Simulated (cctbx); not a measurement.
# Structure factors of CsHgBr₃: free atoms against the crystal

CsHgBr₃, cubic, space group Pm3̄m (No. 221), a = 5.690 Å. Static structure factors of the conventional cell, from a density by PBE in GPAW (a 450 eV cutoff and 4 × 4 × 4 k-points), are set against those of free spherical atoms at the same places. The geometry is the one relaxed with PBE. The right panel gives the relative changes of the structure factors for X-rays and for electrons, without the weakest reflections.

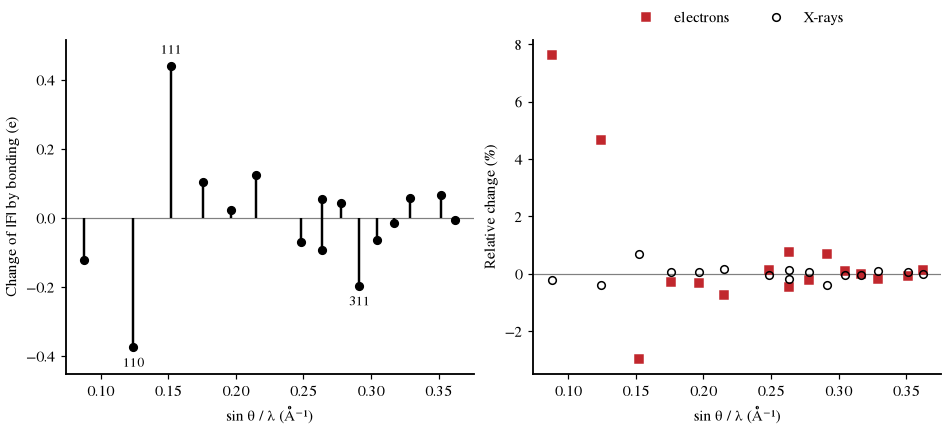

Among the reflections shown the largest change is on 111: |F| goes from 65.15 to 65.59 e, a change of +0.7 %. Electrons feel the nuclei and the electrons together, and at low angles the two nearly cancel, so the same change of density weighs more: for electrons the structure factor of 100 changes by 7.6 %, for X-rays by −0.2 %.

```
reflection  d (Å)  free atoms (e)  crystal (e)  change (e)
       100  5.690           58.41        58.28      −0.122
       110  4.023           91.95        91.58      −0.375
       111  3.285           65.15        65.59       0.439
       200  2.845          202.23       202.34       0.103
       210  2.545           52.10        52.13       0.024
       211  2.323           82.60        82.72       0.123
       220  2.012          182.07       182.00      −0.071
       221  1.897           48.10        48.15       0.055
```

The structure is taken as given: this run doesn't tell whether it is the form that the compound takes at room conditions.

Values given without a source come from calculations.

Wall times in the study that this comes from, which may hold more runs than are used here (CsHgBr3), on shared hosts:

| program | run | level | atoms | k-mesh | cutoff | hardware | wall time |
| --- | --- | --- | --- | --- | --- | --- | --- |
| GPAW | SCF and density | PBE | 5 | 4×4×4 | 450 eV | 4 MPI ranks of Intel Xeon Platinum 8488C (Sapphire Rapids) | 9.1 s |
| cctbx | structure factors | – | – | – | – | 1 thread of Intel Xeon Platinum 8488C (Sapphire Rapids) | 0.22 s |

Each time is that of one step. Some steps read the files of earlier runs, which need not all be listed here.
